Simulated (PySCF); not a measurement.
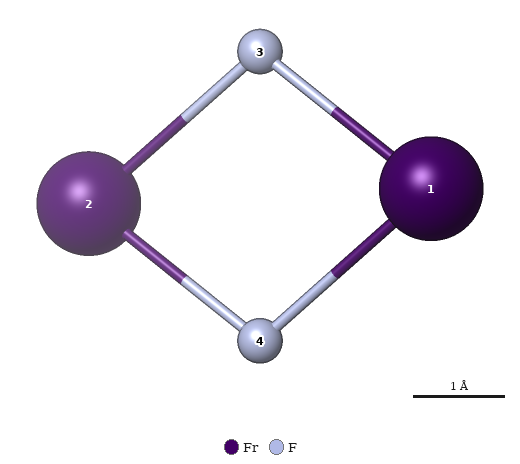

*The input geometry (ball-and-stick view, seen at a tilt; atoms are numbered from 1 in the order of the input). Sticks mark near contacts.*

Bond lengths as drawn: F–Fr 2.63 Å.

## Single-point calculation, with input and output: Fr2F2

System: Fr2F2 (Fr2(F)2).
Method: RKS r2SCAN, Fr CRENBL with ECP78, F def2-SVP; non-relativistic Hamiltonian with a scalar-relativistic core potential; density fitting (PySCF 2.14.0).

It belongs to a series of runs on one base structure; here: finer grid at the relaxed geometry.

### Input
```python
mol = gto.M(atom='''
Fr     0.00000     0.00000     2.09091
Fr    -0.00000    -0.00000    -2.09091
F      1.59598    -0.00000    -0.00000
F     -1.59598     0.00000     0.00000''',
    basis={'Fr': 'CRENBL', 'F': 'def2-SVP'},
    ecp={'Fr': 'CRENBL'},
    charge=0, spin=0)
mf = dft.RKS(mol, xc='R2SCAN')
mf.grids.atom_grid = (75, 302)  # f atoms: at least (60, 302), unpruned
mf = mf.density_fit()  # Fr AutoAux, F def2-universal-JKFIT
mf.conv_tol = 1e-09; mf.max_cycle = 55
mf.kernel(dm0)
```

The script is an equivalent of the set-up of the self-consistent field. The run itself was carried out by a driver, which started from the orbitals of the step before it where there was one and computed the further properties.

Launched with:
```bash
OMP_NUM_THREADS=2 python <driver script>
```

### The program's output
```
init E= -238.072949468114
  HOMO = -0.190298762310587  LUMO = -0.0140272578078236  gap/eV = 4.79659
cycle= 1 E= -238.07295669714  delta_E= -7.23e-06  |g|= 0.00131  |ddm|= 0.029
  HOMO = -0.189917272342095  LUMO = -0.0140200991695632  gap/eV = 4.78641
cycle= 2 E= -238.072955859383  delta_E= 8.38e-07  |g|= 0.00251  |ddm|= 0.015
  HOMO = -0.190215250126212  LUMO = -0.0140317626213302  gap/eV = 4.79420
cycle= 3 E= -238.072956980247  delta_E= -1.12e-06  |g|= 0.000197  |ddm|= 0.0118
  HOMO = -0.190185967228166  LUMO = -0.0140277967005683  gap/eV = 4.79351
cycle= 4 E= -238.072956987219  delta_E= -6.97e-09  |g|= 3.12e-05  |ddm|= 0.00121
  HOMO = -0.190190059011916  LUMO = -0.0140283276783886  gap/eV = 4.79360
cycle= 5 E= -238.072956987518  delta_E= -2.99e-10  |g|= 4.19e-06  |ddm|= 0.000147
  HOMO = -0.190188501541449  LUMO = -0.0140282072208801  gap/eV = 4.79357
```

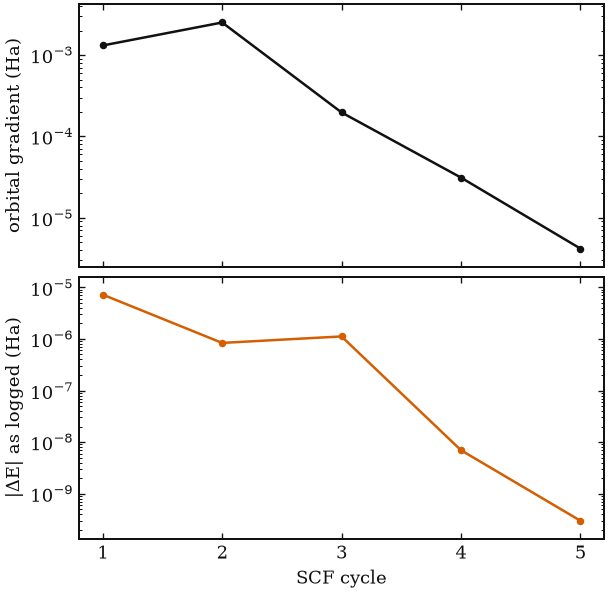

*Convergence of the self-consistent field: orbital gradient and size of the energy change against the SCF cycle.*

The residual falls almost steadily, with no more than small rises.

```
Extra cycle  E= -238.072956987515  delta_E= 2.84e-12  |g|= 6.08e-06  |ddm|= 5.64e-05
converged SCF energy = -238.072956987515
```

### Summary

| quantity | value |
| --- | --- |
| outcome | converged |
| total energy | −238.072957 hartree |
| HOMO | −5.18 eV |
| LUMO | −0.38 eV |
| largest force (length of the vector) | 0.025 eV/Å |
| dipole moment | 0.00 D |
| hardware | 2 threads of Arm Neoverse V1, 24 GiB of memory available, shared host |
| wall time | 20 s (CPU time 40 s) |
| peak memory | 0.79 GiB |
